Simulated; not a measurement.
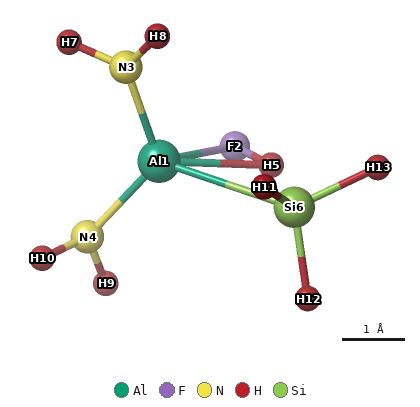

The input geometry (ball-and-stick view, seen at a tilt; atoms are numbered from 1 in the order of the input). Sticks mark near contacts.

# Molecular dynamics, with input and output: AlSiN$_{2}$H$_{8}$F (part 1 of 3)

AlSiN$_{2}$H$_{8}$F, computed with RKS PBE/cc-pVDZ.

It belongs to a series of runs on one base structure; here: dynamics from the highest image of the converged band. Figures and captions count atoms from 1; the log counts them from 0 in places.

## The input
```yaml
crystal:
  periodic: [false, false, false]
  atoms:
    - { symbol: Al, position_ang: [-0.435007, 0.475896, 0.239057] }
    - { symbol: F, position_ang: [-0.874015, 0.915156, -1.641009] }
    - { symbol: "N", position_ang: [0.601839, 1.699694, 1.048727] }
    - { symbol: "N", position_ang: [-2.025705, -0.038437, 0.930182] }
    - { symbol: H, position_ang: [-0.104596, 0.148429, -1.659159] }
    - { symbol: Si, position_ang: [1.137027, -1.282146, -0.926134] }
    - { symbol: H, position_ang: [0.269601, 2.372566, 1.743595] }
    - { symbol: H, position_ang: [1.622029, 1.719964, 0.993737] }
    - { symbol: H, position_ang: [-2.706806, -0.561409, 0.37127] }
    - { symbol: H, position_ang: [-2.081437, -0.370412, 1.898303] }
    - { symbol: H, position_ang: [2.103326, -1.380044, 0.238543] }
    - { symbol: H, position_ang: [0.48579, -2.636694, -1.086987] }
    - { symbol: H, position_ang: [2.007856, -1.062664, -2.150026] }
basis:
  gaussian: { orbitals: cc-pVDZ }
hamiltonian:
  xc: pbe
md:
  timestep: 0.5
  n_steps: 200
  ensemble: nve
  temperature: 300.0
  initial_velocities: maxwell_boltzmann
  seed: 9504
```

Hardware: 2 threads of AMD EPYC (Zen 5), 16 GiB of memory available, shared host.

Launched with:
```bash
dft run input.yaml --threads 2 --pin off --max-ram 3072MiB --backend cpu --events-out ev --progress --plain --runs-dir out
```

## Output
```
Engine: dft, x86_64-unknown-linux-gnu
Functional definition: PBE
  parameter kappa = 0.804
  parameter beta = 0.06672455060314922
  exchange = pbe_x(kappa = kappa, mu = beta*pi^2/3)
  correlation = pbe_c(beta = beta)
1487 factors; their error is unknown
mean field evaluation 1: about -20271.9298 eV, gradient 9.2e1 eV
mean field evaluation 2: about -20164.4115 eV, gradient 1.8e2 eV
mean field evaluation 4: about -20288.3812 eV, gradient 2.0e1 eV
mean field evaluation 8: about -20289.2173 eV, gradient 3.1e-1 eV
mean field evaluation 16: about -20289.1681 eV, gradient 1.9e-3 eV
mean field -20289.16805865 eV, -745.6131736635 hartree, gradient 5.3e-5 eV, S^2 0.000000; 0 other end points of the search recorded, 0 dependent functions left out
the calculation of the forces begins
reference -20289.16811067 eV, -745.6131755749 hartree; 29, 29 occupied and 89, 89 virtual orbitals, 1487 factors
md step     0: t =     0.00 fs  T =   300.0 K  F+E_penalty+E_count = -20289.16805865 eV  E_kin = 0.426558 eV  conserved = -20288.74150066 eV  (30 SCF iters)
these checks for a lower state are left out or cut short: starts, cluster_reference, orbital_swaps, neighbouring_geometries, increment
1487 factors; their error is unknown
mean field -20289.16052864 eV, -745.6128969406 hartree, gradient 8.1e-6 eV, S^2 0.000000; 0 other end points of the search recorded, 0 dependent functions left out
the calculation of the forces begins
reference -20289.16058065 eV, -745.6128988519 hartree; 29, 29 occupied and 89, 89 virtual orbitals, 1487 factors
md step     1: t =     0.50 fs  T =   294.7 K  F+E_penalty+E_count = -20289.16052864 eV  E_kin = 0.419082 eV  conserved = -20288.74144662 eV  (32 SCF iters)
[... from here on the SCF iterations and repeated set-up lines of each step are left out, up to the last step ...]
md step     2: t =     1.00 fs  T =   280.1 K  F+E_penalty+E_count = -20289.13945799 eV  E_kin = 0.398228 eV  conserved = -20288.74122964 eV  (32 SCF iters)
md step     3: t =     1.50 fs  T =   258.5 K  F+E_penalty+E_count = -20289.10840017 eV  E_kin = 0.367498 eV  conserved = -20288.74090194 eV  (32 SCF iters)
md step     4: t =     2.00 fs  T =   233.6 K  F+E_penalty+E_count = -20289.07262779 eV  E_kin = 0.332088 eV  conserved = -20288.74054013 eV  (32 SCF iters)
md step     5: t =     2.50 fs  T =   209.4 K  F+E_penalty+E_count = -20289.03790272 eV  E_kin = 0.297674 eV  conserved = -20288.74022840 eV  (32 SCF iters)
md step     6: t =     3.00 fs  T =   189.3 K  F+E_penalty+E_count = -20289.00915670 eV  E_kin = 0.269121 eV  conserved = -20288.74003585 eV  (32 SCF iters)
md step     7: t =     3.50 fs  T =   175.4 K  F+E_penalty+E_count = -20288.98942099 eV  E_kin = 0.249423 eV  conserved = -20288.73999793 eV  (32 SCF iters)
md step     8: t =     4.00 fs  T =   168.2 K  F+E_penalty+E_count = -20288.97929711 eV  E_kin = 0.239192 eV  conserved = -20288.74010469 eV  (32 SCF iters)
md step     9: t =     4.50 fs  T =   166.6 K  F+E_penalty+E_count = -20288.97713574 eV  E_kin = 0.236833 eV  conserved = -20288.74030303 eV  (32 SCF iters)
md step    10: t =     5.00 fs  T =   168.3 K  F+E_penalty+E_count = -20288.97986662 eV  E_kin = 0.239350 eV  conserved = -20288.74051693 eV  (32 SCF iters)
md step    11: t =     5.50 fs  T =   171.2 K  F+E_penalty+E_count = -20288.98416115 eV  E_kin = 0.243482 eV  conserved = -20288.74067934 eV  (32 SCF iters)
md step    12: t =     6.00 fs  T =   173.5 K  F+E_penalty+E_count = -20288.98744137 eV  E_kin = 0.246680 eV  conserved = -20288.74076119 eV  (32 SCF iters)
md step    13: t =     6.50 fs  T =   174.1 K  F+E_penalty+E_count = -20288.98830873 eV  E_kin = 0.247528 eV  conserved = -20288.74078102 eV  (32 SCF iters)
md step    14: t =     7.00 fs  T =   172.7 K  F+E_penalty+E_count = -20288.98627481 eV  E_kin = 0.245492 eV  conserved = -20288.74078312 eV  (32 SCF iters)
md step    15: t =     7.50 fs  T =   169.0 K  F+E_penalty+E_count = -20288.98110610 eV  E_kin = 0.240303 eV  conserved = -20288.74080304 eV  (32 SCF iters)
md step    16: t =     8.00 fs  T =   162.8 K  F+E_penalty+E_count = -20288.97231446 eV  E_kin = 0.231474 eV  conserved = -20288.74084017 eV  (32 SCF iters)
md step    17: t =     8.50 fs  T =   153.6 K  F+E_penalty+E_count = -20288.95918834 eV  E_kin = 0.218330 eV  conserved = -20288.74085881 eV  (32 SCF iters)
md step    18: t =     9.00 fs  T =   141.0 K  F+E_penalty+E_count = -20288.94134057 eV  E_kin = 0.200525 eV  conserved = -20288.74081523 eV  (31 SCF iters)
md step    19: t =     9.50 fs  T =   125.7 K  F+E_penalty+E_count = -20288.91938402 eV  E_kin = 0.178698 eV  conserved = -20288.74068615 eV  (32 SCF iters)
md step    20: t =    10.00 fs  T =   108.9 K  F+E_penalty+E_count = -20288.89529348 eV  E_kin = 0.154810 eV  conserved = -20288.74048313 eV  (32 SCF iters)
md step    21: t =    10.50 fs  T =    92.8 K  F+E_penalty+E_count = -20288.87221805 eV  E_kin = 0.131968 eV  conserved = -20288.74025032 eV  (32 SCF iters)
md step    22: t =    11.00 fs  T =    80.0 K  F+E_penalty+E_count = -20288.85378726 eV  E_kin = 0.113739 eV  conserved = -20288.74004842 eV  (32 SCF iters)
md step    23: t =    11.50 fs  T =    72.6 K  F+E_penalty+E_count = -20288.84316239 eV  E_kin = 0.103230 eV  conserved = -20288.73993192 eV  (32 SCF iters)
md step    24: t =    12.00 fs  T =    71.9 K  F+E_penalty+E_count = -20288.84217181 eV  E_kin = 0.102240 eV  conserved = -20288.73993198 eV  (32 SCF iters)
md step    25: t =    12.50 fs  T =    77.9 K  F+E_penalty+E_count = -20288.85081658 eV  E_kin = 0.110770 eV  conserved = -20288.74004662 eV  (32 SCF iters)
md step    26: t =    13.00 fs  T =    89.4 K  F+E_penalty+E_count = -20288.86730112 eV  E_kin = 0.127059 eV  conserved = -20288.74024250 eV  (32 SCF iters)
md step    27: t =    13.50 fs  T =   104.2 K  F+E_penalty+E_count = -20288.88856200 eV  E_kin = 0.148095 eV  conserved = -20288.74046678 eV  (32 SCF iters)
md step    28: t =    14.00 fs  T =   119.9 K  F+E_penalty+E_count = -20288.91111018 eV  E_kin = 0.170448 eV  conserved = -20288.74066264 eV  (32 SCF iters)
md step    29: t =    14.50 fs  T =   134.4 K  F+E_penalty+E_count = -20288.93191849 eV  E_kin = 0.191129 eV  conserved = -20288.74078988 eV  (32 SCF iters)
md step    30: t =    15.00 fs  T =   146.4 K  F+E_penalty+E_count = -20288.94905305 eV  E_kin = 0.208214 eV  conserved = -20288.74083875 eV  (32 SCF iters)
md step    31: t =    15.50 fs  T =   155.4 K  F+E_penalty+E_count = -20288.96182317 eV  E_kin = 0.220990 eV  conserved = -20288.74083319 eV  (32 SCF iters)
md step    32: t =    16.00 fs  T =   161.5 K  F+E_penalty+E_count = -20288.97040405 eV  E_kin = 0.229587 eV  conserved = -20288.74081709 eV  (32 SCF iters)
md step    33: t =    16.50 fs  T =   164.8 K  F+E_penalty+E_count = -20288.97516366 eV  E_kin = 0.234340 eV  conserved = -20288.74082384 eV  (32 SCF iters)
md step    34: t =    17.00 fs  T =   165.5 K  F+E_penalty+E_count = -20288.97615173 eV  E_kin = 0.235302 eV  conserved = -20288.74084991 eV  (32 SCF iters)
md step    35: t =    17.50 fs  T =   163.4 K  F+E_penalty+E_count = -20288.97314673 eV  E_kin = 0.232294 eV  conserved = -20288.74085308 eV  (32 SCF iters)
md step    36: t =    18.00 fs  T =   158.6 K  F+E_penalty+E_count = -20288.96627803 eV  E_kin = 0.225496 eV  conserved = -20288.74078176 eV  (32 SCF iters)
md step    37: t =    18.50 fs  T =   152.0 K  F+E_penalty+E_count = -20288.95679077 eV  E_kin = 0.216177 eV  conserved = -20288.74061416 eV  (32 SCF iters)
md step    38: t =    19.00 fs  T =   145.6 K  F+E_penalty+E_count = -20288.94736747 eV  E_kin = 0.206987 eV  conserved = -20288.74038091 eV  (31 SCF iters)
md step    39: t =    19.50 fs  T =   141.7 K  F+E_penalty+E_count = -20288.94166557 eV  E_kin = 0.201509 eV  conserved = -20288.74015640 eV  (32 SCF iters)
md step    40: t =    20.00 fs  T =   142.9 K  F+E_penalty+E_count = -20288.94318696 eV  E_kin = 0.203161 eV  conserved = -20288.74002618 eV  (31 SCF iters)
md step    41: t =    20.50 fs  T =   150.4 K  F+E_penalty+E_count = -20288.95396320 eV  E_kin = 0.213914 eV  conserved = -20288.74004950 eV  (32 SCF iters)
md step    42: t =    21.00 fs  T =   164.1 K  F+E_penalty+E_count = -20288.97363160 eV  E_kin = 0.233398 eV  conserved = -20288.74023402 eV  (32 SCF iters)
md step    43: t =    21.50 fs  T =   182.0 K  F+E_penalty+E_count = -20288.99929187 eV  E_kin = 0.258757 eV  conserved = -20288.74053445 eV  (32 SCF iters)
md step    44: t =    22.00 fs  T =   200.7 K  F+E_penalty+E_count = -20289.02618434 eV  E_kin = 0.285313 eV  conserved = -20288.74087125 eV  (32 SCF iters)
md step    45: t =    22.50 fs  T =   216.5 K  F+E_penalty+E_count = -20289.04891962 eV  E_kin = 0.307762 eV  conserved = -20288.74115738 eV  (32 SCF iters)
md step    46: t =    23.00 fs  T =   226.1 K  F+E_penalty+E_count = -20289.06284563 eV  E_kin = 0.321522 eV  conserved = -20288.74132366 eV  (32 SCF iters)
md step    47: t =    23.50 fs  T =   227.8 K  F+E_penalty+E_count = -20289.06516422 eV  E_kin = 0.323831 eV  conserved = -20288.74133307 eV  (31 SCF iters)
md step    48: t =    24.00 fs  T =   221.1 K  F+E_penalty+E_count = -20289.05553964 eV  E_kin = 0.314351 eV  conserved = -20288.74118872 eV  (31 SCF iters)
md step    49: t =    24.50 fs  T =   207.6 K  F+E_penalty+E_count = -20289.03606453 eV  E_kin = 0.295130 eV  conserved = -20288.74093459 eV  (32 SCF iters)
md step    50: t =    25.00 fs  T =   189.8 K  F+E_penalty+E_count = -20289.01058258 eV  E_kin = 0.269940 eV  conserved = -20288.74064301 eV  (32 SCF iters)
md step    51: t =    25.50 fs  T =   171.0 K  F+E_penalty+E_count = -20288.98355596 eV  E_kin = 0.243164 eV  conserved = -20288.74039194 eV  (32 SCF iters)
md step    52: t =    26.00 fs  T =   153.8 K  F+E_penalty+E_count = -20288.95885981 eV  E_kin = 0.218627 eV  conserved = -20288.74023261 eV  (31 SCF iters)
md step    53: t =    26.50 fs  T =   139.8 K  F+E_penalty+E_count = -20288.93898241 eV  E_kin = 0.198812 eV  conserved = -20288.74017002 eV  (31 SCF iters)
md step    54: t =    27.00 fs  T =   129.9 K  F+E_penalty+E_count = -20288.92492760 eV  E_kin = 0.184759 eV  conserved = -20288.74016898 eV  (31 SCF iters)
md step    55: t =    27.50 fs  T =   124.2 K  F+E_penalty+E_count = -20288.91674084 eV  E_kin = 0.176561 eV  conserved = -20288.74018018 eV  (31 SCF iters)
md step    56: t =    28.00 fs  T =   122.4 K  F+E_penalty+E_count = -20288.91426198 eV  E_kin = 0.174092 eV  conserved = -20288.74016958 eV  (31 SCF iters)
md step    57: t =    28.50 fs  T =   124.8 K  F+E_penalty+E_count = -20288.91765114 eV  E_kin = 0.177516 eV  conserved = -20288.74013533 eV  (31 SCF iters)
md step    58: t =    29.00 fs  T =   131.7 K  F+E_penalty+E_count = -20288.92742889 eV  E_kin = 0.187324 eV  conserved = -20288.74010528 eV  (32 SCF iters)
md step    59: t =    29.50 fs  T =   143.4 K  F+E_penalty+E_count = -20288.94405814 eV  E_kin = 0.203937 eV  conserved = -20288.74012097 eV  (31 SCF iters)
md step    60: t =    30.00 fs  T =   159.7 K  F+E_penalty+E_count = -20288.96730967 eV  E_kin = 0.227093 eV  conserved = -20288.74021691 eV  (31 SCF iters)
md step    61: t =    30.50 fs  T =   179.6 K  F+E_penalty+E_count = -20288.99573455 eV  E_kin = 0.255331 eV  conserved = -20288.74040320 eV  (31 SCF iters)
md step    62: t =    31.00 fs  T =   201.0 K  F+E_penalty+E_count = -20289.02651494 eV  E_kin = 0.285856 eV  conserved = -20288.74065850 eV  (31 SCF iters)
md step    63: t =    31.50 fs  T =   221.5 K  F+E_penalty+E_count = -20289.05581185 eV  E_kin = 0.314879 eV  conserved = -20288.74093318 eV  (31 SCF iters)
md step    64: t =    32.00 fs  T =   238.0 K  F+E_penalty+E_count = -20289.07955510 eV  E_kin = 0.338393 eV  conserved = -20288.74116162 eV  (31 SCF iters)
md step    65: t =    32.50 fs  T =   248.4 K  F+E_penalty+E_count = -20289.09447705 eV  E_kin = 0.353197 eV  conserved = -20288.74127959 eV  (31 SCF iters)
md step    66: t =    33.00 fs  T =   251.7 K  F+E_penalty+E_count = -20289.09910772 eV  E_kin = 0.357863 eV  conserved = -20288.74124455 eV  (31 SCF iters)
md step    67: t =    33.50 fs  T =   248.5 K  F+E_penalty+E_count = -20289.09441196 eV  E_kin = 0.353357 eV  conserved = -20288.74105467 eV  (31 SCF iters)
md step    68: t =    34.00 fs  T =   241.2 K  F+E_penalty+E_count = -20289.08377308 eV  E_kin = 0.343014 eV  conserved = -20288.74075869 eV  (31 SCF iters)
md step    69: t =    34.50 fs  T =   233.3 K  F+E_penalty+E_count = -20289.07217932 eV  E_kin = 0.331729 eV  conserved = -20288.74044983 eV  (31 SCF iters)
md step    70: t =    35.00 fs  T =   228.2 K  F+E_penalty+E_count = -20289.06476307 eV  E_kin = 0.324534 eV  conserved = -20288.74022956 eV  (31 SCF iters)
md step    71: t =    35.50 fs  T =   228.6 K  F+E_penalty+E_count = -20289.06522472 eV  E_kin = 0.325061 eV  conserved = -20288.74016413 eV  (31 SCF iters)
md step    72: t =    36.00 fs  T =   235.3 K  F+E_penalty+E_count = -20289.07481815 eV  E_kin = 0.334565 eV  conserved = -20288.74025309 eV  (31 SCF iters)
md step    73: t =    36.50 fs  T =   247.5 K  F+E_penalty+E_count = -20289.09234866 eV  E_kin = 0.351913 eV  conserved = -20288.74043555 eV  (31 SCF iters)
md step    74: t =    37.00 fs  T =   263.4 K  F+E_penalty+E_count = -20289.11509389 eV  E_kin = 0.374466 eV  conserved = -20288.74062743 eV  (31 SCF iters)
md step    75: t =    37.50 fs  T =   280.8 K  F+E_penalty+E_count = -20289.14009079 eV  E_kin = 0.399326 eV  conserved = -20288.74076464 eV  (31 SCF iters)
md step    76: t =    38.00 fs  T =   298.4 K  F+E_penalty+E_count = -20289.16512893 eV  E_kin = 0.424299 eV  conserved = -20288.74082981 eV  (31 SCF iters)
md step    77: t =    38.50 fs  T =   315.2 K  F+E_penalty+E_count = -20289.18905490 eV  E_kin = 0.448208 eV  conserved = -20288.74084712 eV  (30 SCF iters)
md step    78: t =    39.00 fs  T =   331.0 K  F+E_penalty+E_count = -20289.21143632 eV  E_kin = 0.470578 eV  conserved = -20288.74085819 eV  (31 SCF iters)
md step    79: t =    39.50 fs  T =   345.4 K  F+E_penalty+E_count = -20289.23195599 eV  E_kin = 0.491064 eV  conserved = -20288.74089167 eV  (30 SCF iters)
md step    80: t =    40.00 fs  T =   358.0 K  F+E_penalty+E_count = -20289.24998827 eV  E_kin = 0.509042 eV  conserved = -20288.74094579 eV  (31 SCF iters)
md step    81: t =    40.50 fs  T =   368.3 K  F+E_penalty+E_count = -20289.26462958 eV  E_kin = 0.523641 eV  conserved = -20288.74098896 eV  (31 SCF iters)
md step    82: t =    41.00 fs  T =   375.7 K  F+E_penalty+E_count = -20289.27517156 eV  E_kin = 0.534192 eV  conserved = -20288.74097935 eV  (31 SCF iters)
md step    83: t =    41.50 fs  T =   380.4 K  F+E_penalty+E_count = -20289.28175803 eV  E_kin = 0.540875 eV  conserved = -20288.74088321 eV  (31 SCF iters)
md step    84: t =    42.00 fs  T =   383.5 K  F+E_penalty+E_count = -20289.28590678 eV  E_kin = 0.545213 eV  conserved = -20288.74069365 eV  (31 SCF iters)
md step    85: t =    42.50 fs  T =   386.9 K  F+E_penalty+E_count = -20289.29061675 eV  E_kin = 0.550179 eV  conserved = -20288.74043784 eV  (31 SCF iters)
md step    86: t =    43.00 fs  T =   393.7 K  F+E_penalty+E_count = -20289.29992498 eV  E_kin = 0.559748 eV  conserved = -20288.74017700 eV  (31 SCF iters)
md step    87: t =    43.50 fs  T =   406.5 K  F+E_penalty+E_count = -20289.31793420 eV  E_kin = 0.577943 eV  conserved = -20288.73999162 eV  (31 SCF iters)
md step    88: t =    44.00 fs  T =   427.3 K  F+E_penalty+E_count = -20289.34754942 eV  E_kin = 0.607596 eV  conserved = -20288.73995328 eV  (31 SCF iters)
md step    89: t =    44.50 fs  T =   456.6 K  F+E_penalty+E_count = -20289.38936406 eV  E_kin = 0.649272 eV  conserved = -20288.74009195 eV  (31 SCF iters)
md step    90: t =    45.00 fs  T =   492.9 K  F+E_penalty+E_count = -20289.44119158 eV  E_kin = 0.700812 eV  conserved = -20288.74037935 eV  (30 SCF iters)
md step    91: t =    45.50 fs  T =   532.9 K  F+E_penalty+E_count = -20289.49850775 eV  E_kin = 0.757771 eV  conserved = -20288.74073683 eV  (31 SCF iters)
md step    92: t =    46.00 fs  T =   572.9 K  F+E_penalty+E_count = -20289.55565938 eV  E_kin = 0.814589 eV  conserved = -20288.74107000 eV  (31 SCF iters)
md step    93: t =    46.50 fs  T =   609.1 K  F+E_penalty+E_count = -20289.60733644 eV  E_kin = 0.866033 eV  conserved = -20288.74130376 eV  (31 SCF iters)
md step    94: t =    47.00 fs  T =   638.9 K  F+E_penalty+E_count = -20289.64976132 eV  E_kin = 0.908359 eV  conserved = -20288.74140266 eV  (31 SCF iters)
md step    95: t =    47.50 fs  T =   661.0 K  F+E_penalty+E_count = -20289.68126847 eV  E_kin = 0.939897 eV  conserved = -20288.74137146 eV  (30 SCF iters)
md step    96: t =    48.00 fs  T =   675.9 K  F+E_penalty+E_count = -20289.70225407 eV  E_kin = 0.961013 eV  conserved = -20288.74124127 eV  (30 SCF iters)
md step    97: t =    48.50 fs  T =   684.8 K  F+E_penalty+E_count = -20289.71469727 eV  E_kin = 0.973645 eV  conserved = -20288.74105181 eV  (30 SCF iters)
md step    98: t =    49.00 fs  T =   689.7 K  F+E_penalty+E_count = -20289.72152177 eV  E_kin = 0.980682 eV  conserved = -20288.74084024 eV  (29 SCF iters)
md step    99: t =    49.50 fs  T =   693.0 K  F+E_penalty+E_count = -20289.72599193 eV  E_kin = 0.985355 eV  conserved = -20288.74063727 eV  (30 SCF iters)
md step   100: t =    50.00 fs  T =   696.8 K  F+E_penalty+E_count = -20289.73121453 eV  E_kin = 0.990745 eV  conserved = -20288.74046950 eV  (29 SCF iters)
md step   101: t =    50.50 fs  T =   702.9 K  F+E_penalty+E_count = -20289.73972823 eV  E_kin = 0.999369 eV  conserved = -20288.74035924 eV  (29 SCF iters)
md step   102: t =    51.00 fs  T =   712.3 K  F+E_penalty+E_count = -20289.75317769 eV  E_kin = 1.012858 eV  conserved = -20288.74031983 eV  (30 SCF iters)
md step   103: t =    51.50 fs  T =   725.7 K  F+E_penalty+E_count = -20289.77212884 eV  E_kin = 1.031777 eV  conserved = -20288.74035143 eV  (29 SCF iters)
md step   104: t =    52.00 fs  T =   742.4 K  F+E_penalty+E_count = -20289.79607621 eV  E_kin = 1.055634 eV  conserved = -20288.74044226 eV  (29 SCF iters)
md step   105: t =    52.50 fs  T =   761.7 K  F+E_penalty+E_count = -20289.82360404 eV  E_kin = 1.083025 eV  conserved = -20288.74057893 eV  (29 SCF iters)
md step   106: t =    53.00 fs  T =   781.9 K  F+E_penalty+E_count = -20289.85256958 eV  E_kin = 1.111818 eV  conserved = -20288.74075204 eV  (29 SCF iters)
```

Timing: the PBE/cc-pVDZ dynamics run behind this (13 atoms in its input) took 3.1 min of wall time on 2 threads of AMD EPYC 9R45 (Zen 5). The machine was shared, and the program was a development build.
